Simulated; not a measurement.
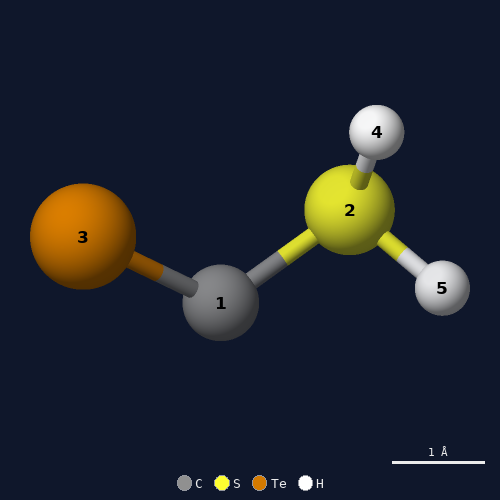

Atoms carry their numbers in the input. Computed geometry: PBE0-D4/def2-TZVP optimisation. No frequency run is at hand to confirm it as a minimum.

Give the bond lengths.

```
  bond  length (Å)
 C1–S2       1.735
C1–Te3       1.973
 S2–H4       1.387
 S2–H5       1.349
```

Timing: the PBE0-D4/def2-TZVP run behind this (5 atoms in its input) took 29 s of wall time on 2 threads of Arm Neoverse V2. The host was shared, so the time is rough. The program was a development build.
